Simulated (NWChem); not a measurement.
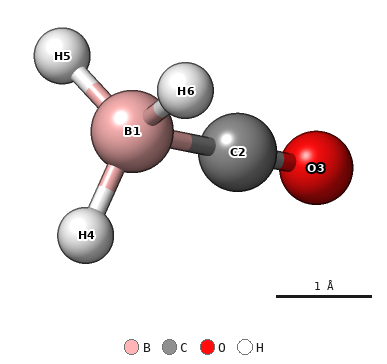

Figure 1. The input geometry (ball-and-stick view, seen at a tilt; atoms are numbered from 1 in the order of the input). Bond lengths as drawn: B–C 1.51 Å, B–H 1.21 Å and C–O 1.13 Å.

Single-point calculation of CH3BO

System: CH3BO (Borane carbonyl), multiplicity 3.
Method: B3LYP/def2-TZVP, UKS (NWChem 7.3.0).

The run did not end well. The geometry is that of the parent species in another charge or spin state. The geometry comes from this level: PBE0-D4/def2-TZVP.

### The input
```python
from ase.io import read
from ase.calculators.nwchem import NWChem

mol = read('struct.xyz')

calc = NWChem(
    label='struct',
    theory='dft',
    memory='2200 mb',
    basis='def2-TZVP',
    basispar='spherical bse',
    dft={'xc': 'b3lyp', 'mult': '3', 'grid': 'fine', 'convergence': 'energy 1e-08', 'iterations': '100', 'mulliken': None},
    task='energy',
)
mol.calc = calc

e = mol.get_potential_energy()
print(f"E = {e:.6f} eV")
```

### File struct.xyz
```
6
CH3BO B3LYP
B     -0.275160     0.419730    -0.199910
C      0.494180    -0.755680     0.359250
O      1.068320    -1.631140     0.776320
H     -1.437140     0.121710    -0.050320
H      0.069540     0.485120    -1.356800
H      0.080260     1.360240     0.471460
```

### File struct.nwi
```
title "struct"

permanent_dir struct

scratch_dir struct

start struct

geometry units angstrom nocenter noautosym noautoz
  B  -2.7516000000000002e-01 4.1972999999999999e-01 -1.9991000000000000e-01
  C  4.9418000000000001e-01 -7.5568000000000002e-01 3.5925000000000001e-01
  O  1.0683199999999999e+00 -1.6311400000000000e+00 7.7632000000000001e-01
  H  -1.4371400000000001e+00 1.2171000000000000e-01 -5.0319999999999997e-02
  H  6.9540000000000005e-02 4.8512000000000000e-01 -1.3568000000000000e+00
  H  8.0259999999999998e-02 1.3602399999999999e+00 4.7145999999999999e-01
end

memory 2200 mb

basis spherical bse noprint
   * library def2-TZVP
end

dft
  xc b3lyp
  mult 3
  grid fine
  convergence energy 1e-08
  iterations 100
  mulliken
end

task dft energy
```

Launched with:
```bash
export ASE_NWCHEM_COMMAND="nwchem PREFIX.nwi > PREFIX.nwo"
python run.py
```

### Outcome

| quantity | value |
| --- | --- |
| outcome | stopped at the time limit |
| basis functions | 111 |
| hardware | 1 thread of Intel Xeon @ 2.50GHz (Skylake/Cascade Lake), 32 GiB of memory available, shared host |
| wall time | 4.4 min |
| peak memory | 0.078 GiB |

### What went wrong

The run was cut off by its time limit, so the output is incomplete.
